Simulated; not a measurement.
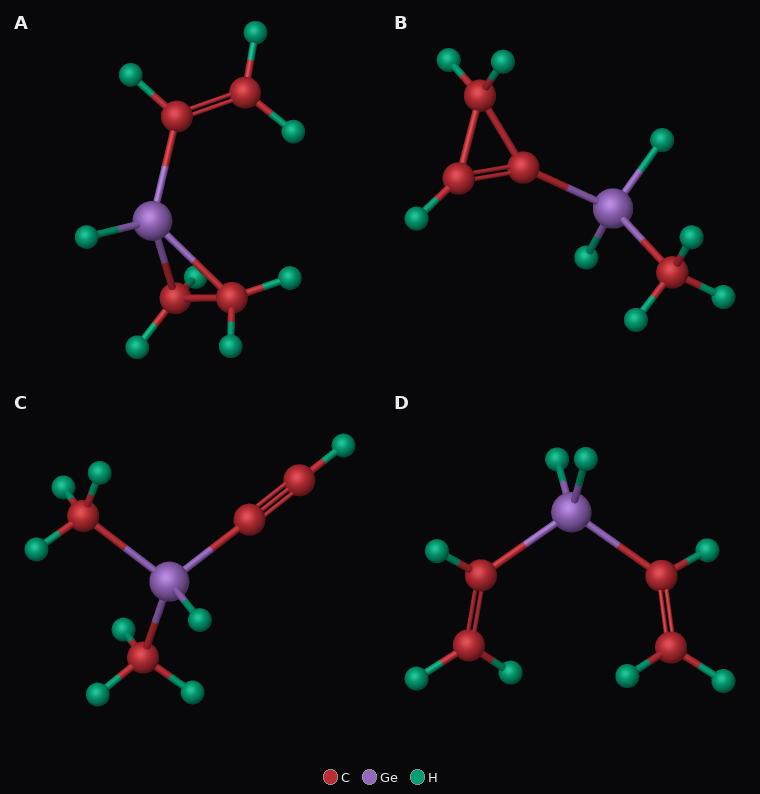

Simulated data, not a measurement (program: the program).

### Match each picture to its SMILES.
(1) [CH3][GeH2][C]1=CC1
(2) C#[C][GeH]([CH3])[CH3]
(3) C=[CH][GeH2][CH]=C
(4) C=[CH][GeH]1[CH2][CH2]1

A is (4), B is (1), C is (2), D is (3).

Time and hardware: 4 timed runs behind this took 17 to 44 s of wall time each, on 2 to 4 threads of AMD EPYC 7R13 or Intel Xeon Platinum 8375C, plus one NVIDIA H100 GPU for one of the runs. Shared hosts and GPUs; development build.
